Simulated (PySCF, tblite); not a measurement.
# C₆H₅F₂N: changes of charge, electronic excitations, part 3 of 3

tblite 0.8.0 and PySCF 2.14.0. Atoms count from 0. Earlier steps stand in the parts before.

## 12. Single point (C₆H₅F₂N): wB97X-D3(BJ)/ma-def2-TZVP

Geometry: PBE0-D3(BJ)/def2-SVP, that of another charge or spin state.

The job: settings as JSON, then the geometry in Å.

```
{"job": {"kind": "sp", "xc": "wB97X", "basis": "ma-def2-TZVP", "d3": "d3bj", "grid": 2}, "charge": 0, "multiplicity": 1}
N      2.051251    -0.835385    -0.448556
C      0.831142    -0.386283    -0.183991
C     -0.257016    -1.248334     0.152084
C     -1.491970    -0.721410     0.416818
C     -1.676685     0.682069     0.354388
F     -2.853589     1.162507     0.614289
C     -0.641328     1.570350     0.024831
C      0.590927     1.033040    -0.237127
F      1.618664     1.783909    -0.549110
H      2.270109    -1.827564    -0.422868
H      2.800981    -0.188144    -0.683512
H     -0.090303    -2.326926     0.196163
H     -2.343839    -1.352686     0.677272
H     -0.812973     2.647489    -0.018588
```

Output:

```text
coarse grid: 12856 points
cycle   1  E = -486.3244626032  dE =  2.188e+00  |g| = 6.841e-01  |ddm| = 5.173e+00
cycle   2  E = -486.3476016364  dE = -2.314e-02  |g| = 6.786e-01  |ddm| = 1.263e+00
cycle   3  E = -486.4138052848  dE = -6.620e-02  |g| = 7.066e-02  |ddm| = 4.334e-01
cycle   4  E = -486.4147585889  dE = -9.533e-04  |g| = 2.711e-02  |ddm| = 1.391e-01
cycle   5  E = -486.4149295486  dE = -1.710e-04  |g| = 8.808e-03  |ddm| = 4.775e-02
cycle   6  E = -486.4149484134  dE = -1.886e-05  |g| = 1.715e-03  |ddm| = 1.248e-02
cycle   7  E = -486.4149506496  dE = -2.236e-06  |g| = 1.139e-03  |ddm| = 5.590e-03
final grid: 128312 points
cycle   8  E = -486.3972610142  dE = -7.566e-05  |g| = 7.102e-03  |ddm| = 1.327e-01
cycle   9  E = -486.3972616911  dE = -6.768e-07  |g| = 6.963e-03  |ddm| = 1.328e-02
cycle  10  E = -486.3972677710  dE = -6.080e-06  |g| = 5.939e-04  |ddm| = 3.548e-03
cycle  11  E = -486.3972678627  dE = -9.174e-08  |g| = 2.321e-04  |ddm| = 1.167e-03
cycle  12  E = -486.3972678873  dE = -2.464e-08  |g| = 6.072e-05  |ddm| = 5.218e-04
cycle  13  E = -486.3972678934  dE = -6.098e-09  |g| = 3.251e-05  |ddm| = 2.483e-04
converged SCF energy = -486.3972678934
```

Run time: 35 s. Hardware: 1 thread of Arm Neoverse V1, shared host; peak memory 1.6 GiB.

## 13. Single point (C6H5F2N+ (doublet), N[C]1C=CC(=[F+])C=C1F): wB97X-D3(BJ)/ma-def2-TZVP

Geometry: PBE0-D3(BJ)/def2-SVP.

Settings changed since step 12:

```diff
@@ -1,2 +1,2 @@
-{"job": {"kind": "sp", "xc": "wB97X", "basis": "ma-def2-TZVP", "d3": "d3bj", "grid": 2}, "charge": 0, "multiplicity": 1}
+{"job": {"kind": "sp", "xc": "wB97X", "basis": "ma-def2-TZVP", "d3": "d3bj", "grid": 2}, "charge": 1, "multiplicity": 2}
 N      2.051251    -0.835385    -0.448556
```

Output:

```text
final grid: 128312 points
cycle   1  E = -486.1112984693  dE = -2.005e-02  |g| = 1.665e-01  |ddm| = 6.657e-01
cycle   2  E = -486.1159383732  dE = -4.640e-03  |g| = 1.390e-01  |ddm| = 2.877e-01
cycle   3  E = -486.1237943560  dE = -7.856e-03  |g| = 2.286e-02  |ddm| = 1.221e-01
cycle   4  E = -486.1240424849  dE = -2.481e-04  |g| = 7.276e-03  |ddm| = 1.821e-02
cycle   5  E = -486.1241811334  dE = -1.386e-04  |g| = 4.243e-03  |ddm| = 1.769e-02
cycle   6  E = -486.1242218881  dE = -4.075e-05  |g| = 2.202e-03  |ddm| = 8.836e-03
cycle   7  E = -486.1242424322  dE = -2.054e-05  |g| = 1.368e-03  |ddm| = 7.553e-03
cycle   8  E = -486.1242482922  dE = -5.860e-06  |g| = 7.138e-04  |ddm| = 3.956e-03
cycle   9  E = -486.1242503469  dE = -2.055e-06  |g| = 2.891e-04  |ddm| = 2.809e-03
cycle  10  E = -486.1242506907  dE = -3.439e-07  |g| = 1.440e-04  |ddm| = 1.141e-03
cycle  11  E = -486.1242507569  dE = -6.620e-08  |g| = 8.495e-05  |ddm| = 4.667e-04
cycle  12  E = -486.1242507675  dE = -1.058e-08  |g| = 3.766e-05  |ddm| = 1.298e-04
cycle  13  E = -486.1242507723  dE = -4.812e-09  |g| = 2.500e-05  |ddm| = 1.044e-04
converged SCF energy = -486.1242507723
```

Wall time 73 s (1 thread of Arm Neoverse V1, shared host); peak memory 1.7 GiB.

## 14. Single point (C6H5F2N): wB97X-D3(BJ)/ma-def2-TZVP in dichloromethane

Geometry: PBE0-D3(BJ)/def2-SVP.

The job: settings as JSON, then the geometry in Å.

```
{"job": {"kind": "sp", "xc": "wB97X", "basis": "ma-def2-TZVP", "d3": "d3bj", "grid": 2, "solvent": "dichloromethane"}, "charge": 0, "multiplicity": 1}
N      2.182725    -0.801404    -0.061333
C      0.873809    -0.364011    -0.022871
C     -0.225548    -1.226469     0.081490
C     -1.534439    -0.747481     0.062872
C     -1.758371     0.615249    -0.065186
F     -3.007411     1.084164    -0.083899
C     -0.698203     1.509933    -0.169649
C      0.589828     1.005450    -0.147163
F      1.631664     1.844460    -0.232163
H      2.367391    -1.686209     0.391955
H      2.876833    -0.093305     0.140836
H     -0.046697    -2.300370     0.175213
H     -2.385165    -1.425570     0.145260
H     -0.870207     2.582543    -0.263756
```

Output:

```text
final grid: 128312 points
cycle   1  E = -486.4176381153  dE = -7.742e-04  |g| = 1.454e-02  |ddm| = 6.993e-01
cycle   2  E = -486.4177136418  dE = -7.553e-05  |g| = 7.617e-03  |ddm| = 1.558e-01
cycle   3  E = -486.4177290978  dE = -1.546e-05  |g| = 2.628e-03  |ddm| = 3.800e-02
cycle   4  E = -486.4177325042  dE = -3.406e-06  |g| = 1.078e-03  |ddm| = 3.126e-02
cycle   5  E = -486.4177329588  dE = -4.547e-07  |g| = 3.065e-04  |ddm| = 7.248e-03
cycle   6  E = -486.4177330111  dE = -5.225e-08  |g| = 1.296e-04  |ddm| = 1.574e-03
cycle   7  E = -486.4177330233  dE = -1.222e-08  |g| = 5.942e-05  |ddm| = 8.459e-04
cycle   8  E = -486.4177330254  dE = -2.094e-09  |g| = 1.398e-05  |ddm| = 3.095e-04
converged SCF energy = -486.4177330254
```

Wall time 32 s (1 thread of Arm Neoverse V1, shared host); peak memory 1.7 GiB.

## 15. Single point (C₆H₅F₂N+ (doublet), N[C]1C=CC(=[F+])C=C1F): wB97X-D3(BJ)/ma-def2-TZVP in dichloromethane

Geometry: PBE0-D3(BJ)/def2-SVP.

The job: settings as JSON, then the geometry in Å.

```
{"job": {"kind": "sp", "xc": "wB97X", "basis": "ma-def2-TZVP", "d3": "d3bj", "grid": 2, "solvent": "dichloromethane"}, "charge": 1, "multiplicity": 2}
N      2.051251    -0.835385    -0.448556
C      0.831142    -0.386283    -0.183991
C     -0.257016    -1.248334     0.152084
C     -1.491970    -0.721410     0.416818
C     -1.676685     0.682069     0.354388
F     -2.853589     1.162507     0.614289
C     -0.641328     1.570350     0.024831
C      0.590927     1.033040    -0.237127
F      1.618664     1.783909    -0.549110
H      2.270109    -1.827564    -0.422868
H      2.800981    -0.188144    -0.683512
H     -0.090303    -2.326926     0.196163
H     -2.343839    -1.352686     0.677272
H     -0.812973     2.647489    -0.018588
```

Output:

```text
final grid: 128312 points
cycle   1  E = -486.2067129861  dE = -1.198e-03  |g| = 1.867e-02  |ddm| = 3.893e-01
cycle   2  E = -486.2068684684  dE = -1.555e-04  |g| = 1.554e-02  |ddm| = 9.585e-02
cycle   3  E = -486.2069765451  dE = -1.081e-04  |g| = 4.198e-03  |ddm| = 1.735e-02
cycle   4  E = -486.2070190409  dE = -4.250e-05  |g| = 2.473e-03  |ddm| = 2.236e-02
cycle   5  E = -486.2070338474  dE = -1.481e-05  |g| = 1.517e-03  |ddm| = 5.966e-03
cycle   6  E = -486.2070444809  dE = -1.063e-05  |g| = 7.619e-04  |ddm| = 6.048e-03
cycle   7  E = -486.2070477562  dE = -3.275e-06  |g| = 3.065e-04  |ddm| = 4.457e-03
cycle   8  E = -486.2070480864  dE = -3.303e-07  |g| = 1.983e-04  |ddm| = 9.395e-04
cycle   9  E = -486.2070482561  dE = -1.697e-07  |g| = 8.845e-05  |ddm| = 8.288e-04
cycle  10  E = -486.2070482871  dE = -3.099e-08  |g| = 4.862e-05  |ddm| = 2.814e-04
cycle  11  E = -486.2070482964  dE = -9.285e-09  |g| = 3.237e-05  |ddm| = 1.442e-04
converged SCF energy = -486.2070482964
```

Run time: 63 s. Hardware: 1 thread of Arm Neoverse V1, shared host; peak memory 1.7 GiB.

## 16. Changes of charge: wB97X-D3(BJ)/ma-def2-TZVP

This step combines the energies above: geometries from PBE0-D3(BJ)/def2-SVP, zero-point and thermal terms from PBE0-D3(BJ)/def2-SVP.

The job: settings as JSON, then the geometry in Å.

```
{"job": {"kind": "rx", "dirs": [1], "geom": {"xc": "PBE0", "basis": "def2-SVP", "d3": "d3bj", "grid": 1}, "hess": 1, "level": {"xc": "wB97X", "basis": "ma-def2-TZVP", "d3": "d3bj", "solvents": ["dichloromethane"]}}, "charge": 0, "multiplicity": 1}
N      2.182725    -0.801404    -0.061333
C      0.873809    -0.364011    -0.022871
C     -0.225548    -1.226469     0.081490
C     -1.534439    -0.747481     0.062872
C     -1.758371     0.615249    -0.065186
F     -3.007411     1.084164    -0.083899
C     -0.698203     1.509933    -0.169649
C      0.589828     1.005450    -0.147163
F      1.631664     1.844460    -0.232163
H      2.367391    -1.686209     0.391955
H      2.876833    -0.093305     0.140836
H     -0.046697    -2.300370     0.175213
H     -2.385165    -1.425570     0.145260
H     -0.870207     2.582543    -0.263756
```

Output (the driver's rows laid out field by field):

```text
ionisation and electron attachment, wB97X-D3(BJ)/ma-def2-TZVP // PBE0-D3(BJ)/def2-SVP

row 1
  change                  oxidation
  charge                  1
  multiplicity            2
  vertical_ev             8.0932
  vertical_s2             0.778
  formula                 C6H5F2N
  smiles                  N[C]1C=CC(=[F+])C=C1F
  kept                    yes
  pieces                  1
  point_group             Cs
  adiabatic_electronic_ev 7.7572
  adiabatic_ev            7.7791
  free_energy_ev          7.7633
  s2                      0.78
  bonds_moved             0 1 1.381 1.327; 4 5 1.334 1.297; 1 7 1.404 1.44; 3 4 1.387 1.417
  spin_on                 0 N 0.335; 4 C 0.298; 7 C 0.192; 2 C 0.121
  charge_moved            0 N 0.201; 4 C 0.123; 5 F 0.092
  vertical_back_ev        7.4292
  relaxation_parent_ev    0.328
  relaxation_ion_ev       0.336
  reorganisation_ev       0.664
  solution                solvent dichloromethane, absolute_potential_v 5.7391, solvation_parent_kj -22.08, solvation_ion_kj -217.38
```

Run time: 38 min. Hardware: 1 thread of Arm Neoverse V1, shared host; peak memory 1.7 GiB.

Energy taken up on oxidation, or given off on reduction (eV; adiabatic with zero-point energy):

| change | product | vertical | adiabatic | free energy | reorganisation | ⟨S²⟩ |
| --- | --- | --- | --- | --- | --- | --- |
| oxidation (multiplicity 2) | N[C]1C=CC(=[F+])C=C1F | 8.09 | 7.78 | 7.76 | 0.66 | 0.78 |

On oxidation to multiplicity 2 charge changes most on N0 (+0.20 e), C4 (+0.12 e), F5 (+0.09 e); the spin sits on N0 (0.34), C4 (0.30), C7 (0.19); the bond N0–C1 goes from 1.381 to 1.327 Å; the absolute potential is 5.74 V in dichloromethane.

## 17. Electronic excitations: TDDFT PBE0/def2-SVPD

Settings changed since step 16:

```diff
@@ -1,2 +1,2 @@
-{"job": {"kind": "rx", "dirs": [1], "geom": {"xc": "PBE0", "basis": "def2-SVP", "d3": "d3bj", "grid": 1}, "hess": 1, "level": {"xc": "wB97X", "basis": "ma-def2-TZVP", "d3": "d3bj", "solvents": ["dichloromethane"]}}, "charge": 0, "multiplicity": 1}
+{"job": {"kind": "uv", "xc": "PBE0", "basis": "def2-SVPD", "nstates": 6, "ntriplets": 0}, "charge": 0, "multiplicity": 1}
 N      2.182725    -0.801404    -0.061333
```

With the program's defaults for keys left out, this is: TDDFT PBE0/def2-SVPD, vertical, gas phase, core orbitals frozen in the response.

Output:

```text
coarse grid: 12856 points
cycle   1  E = -485.1035838270  dE =  1.583e+00  |g| = 5.827e-01  |ddm| = 8.671e+00
cycle   2  E = -485.0642107309  dE =  3.937e-02  |g| = 7.556e-01  |ddm| = 2.352e+00
cycle   3  E = -485.1679067175  dE = -1.037e-01  |g| = 9.916e-02  |ddm| = 1.285e+00
cycle   4  E = -485.1700455581  dE = -2.139e-03  |g| = 3.928e-02  |ddm| = 3.606e-01
cycle   5  E = -485.1704344730  dE = -3.889e-04  |g| = 1.212e-02  |ddm| = 1.201e-01
cycle   6  E = -485.1704696506  dE = -3.518e-05  |g| = 3.714e-03  |ddm| = 4.570e-02
cycle   7  E = -485.1704730685  dE = -3.418e-06  |g| = 1.012e-03  |ddm| = 1.059e-02
final grid: 128312 points
cycle   8  E = -485.2318546647  dE = -3.638e-05  |g| = 8.107e-03  |ddm| = 2.240e-01
cycle   9  E = -485.2318427105  dE =  1.195e-05  |g| = 1.151e-02  |ddm| = 4.269e-02
cycle  10  E = -485.2318694520  dE = -2.674e-05  |g| = 1.204e-03  |ddm| = 2.161e-02
cycle  11  E = -485.2318697352  dE = -2.832e-07  |g| = 1.970e-04  |ddm| = 2.575e-03
cycle  12  E = -485.2318697408  dE = -5.563e-09  |g| = 1.245e-04  |ddm| = 9.812e-04
cycle  13  E = -485.2318697448  dE = -4.053e-09  |g| = 2.909e-05  |ddm| = 3.520e-04
cycle  14  E = -485.2318697450  dE = -2.111e-10  |g| = 8.831e-06  |ddm| = 1.011e-04
converged SCF energy = -485.2318697450

Static polarisability (au): isotropic 78.857, principal 46.852 86.063 103.656

Singlet excitations
state   eV       nm        f      main configurations
  1   4.6809    264.9   0.05449   H->L 0.90, H-1->L+1 0.08
  2   5.5573    223.1   0.02398   H->L+2 0.74, H->L+1 0.22
  3   5.7304    216.4   0.10177   H->L+1 0.59, H->L+2 0.23, H-1->L 0.15
  4   6.1546    201.4   0.00011   H->L+3 0.97
  5   6.4894    191.1   0.00152   H->L+4 0.96
  6   6.7006    185.0   0.41637   H-1->L 0.65, H->L+1 0.15, H-1->L+1 0.10
```

It took 35 s on 1 thread of Arm Neoverse V1, shared host; peak memory 1.1 GiB.

Frontier orbitals and where they lie:

| orbital | eV | atoms |
| --- | --- | --- |
| HOMO−3 | -10.35 | C3 15 %, F5 15 %, C4 13 % |
| HOMO−2 | -9.15 | N0 28 %, C4 13 %, C6 12 % |
| HOMO−1 | -7.54 | C6 22 %, C2 20 %, C3 19 % |
| HOMO | -6.16 | N0 25 %, C1 15 %, C4 15 % |
| LUMO | -0.54 | C2 22 %, C6 20 %, C7 14 % |
| LUMO+1 | 0.15 | C4 20 %, C1 18 %, C3 14 % |
| LUMO+2 | 0.65 | H9 18 %, N0 16 %, H10 14 % |

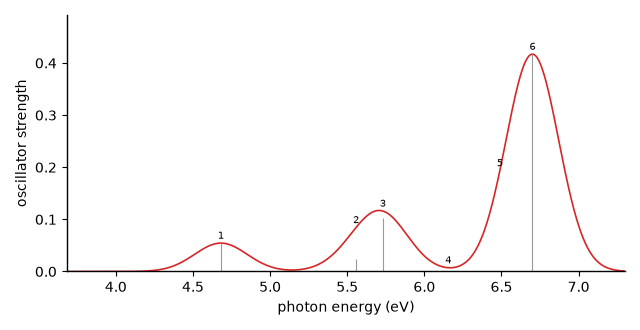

Absorption spectrum from the 6 singlet states computed; above the last one it falls off for lack of states. Lines are broadened to a width of 0.40 eV (Gaussian).

Ground-state properties from the same run:

| property | computed |
| --- | --- |
| dipole moment (D) | 2.65 |
| polarisability (Å³) | 11.69 |
| HOMO–LUMO gap (eV) | 5.62 |
| −ε(HOMO) (eV) | 6.16 |

## 18. Spectra of the species

Settings changed since step 17:

```diff
@@ -1,2 +1,2 @@
-{"job": {"kind": "uv", "xc": "PBE0", "basis": "def2-SVPD", "nstates": 6, "ntriplets": 0}, "charge": 0, "multiplicity": 1}
+{"job": {"kind": "rx", "dirs": [1], "geom": {"xc": "PBE0", "basis": "def2-SVP", "d3": "d3bj", "grid": 1}, "hess": 1, "level": {"xc": "wB97X", "basis": "ma-def2-TZVP", "d3": "d3bj", "solvents": ["dichloromethane"]}, "spectra": true}, "charge": 0, "multiplicity": 1}
 N      2.182725    -0.801404    -0.061333
```

Output:

```text
uv Nc1ccc(F)cc1F +0: TDDFT PBE0/def2-SVPD, vertical, gas phase, core orbitals frozen in the response
```

Wall time 35 s (1 thread of Arm Neoverse V1, shared host); peak memory 1.1 GiB.

This step only lists the spectra that were run on the species above.

## 19. Summary of results

This closing draws on all 3 parts.

| quantity | value |
| --- | --- |
| strongest single infrared mode (GFN2-xTB) | 1520 cm⁻¹, 445 km/mol |
| zero-point energy (GFN2-xTB) | 61.0 kcal/mol |
| point group | C1 |
| rotational constants (main isotopes) | 3.13, 1.29, 0.91 GHz |
| ionisation energy (wB97X-D3(BJ)/ma-def2-TZVP) | vertical 8.09 eV, adiabatic 7.78 eV |
| lowest singlet (PBE0/def2-SVPD) | 4.68 eV (265 nm), f = 0.054 |
| brightest single state of those computed | state 6, 6.70 eV, f = 0.416 |

What this shows: No mode is imaginary among the 36: a minimum at this level. The strongest single mode, at 1520 cm⁻¹, has its largest shares on C1, N0 and C6 (the list is cut at 3 atoms). GFN2-xTB is a fitted tight-binding method: band positions and strengths are rough. Its intensities can rank the bands wrongly. Relaxing lowered the energy by 0.040 eV in 9 steps; the close pair that moved most is C7–F8, from 1.357 to 1.340 Å (PBE0/def2-SVP). At wB97X-D3(BJ)/ma-def2-TZVP, relaxation with the zero-point term after oxidation moves the energy taken up from 8.09 eV (vertical) to 7.78 eV (adiabatic, with zero-point energy). The first singlet state (HOMO→LUMO 0.90, HOMO−1→LUMO+1 0.08) lies at 4.68 eV and is bright; of the 6 states computed, the strongest absorption comes from state 6 at 6.70 eV (the last computed, so partners may be missing). States above −ε(HOMO) lie where TDDFT describes them poorly and they hang on the basis; the brightest is among them.
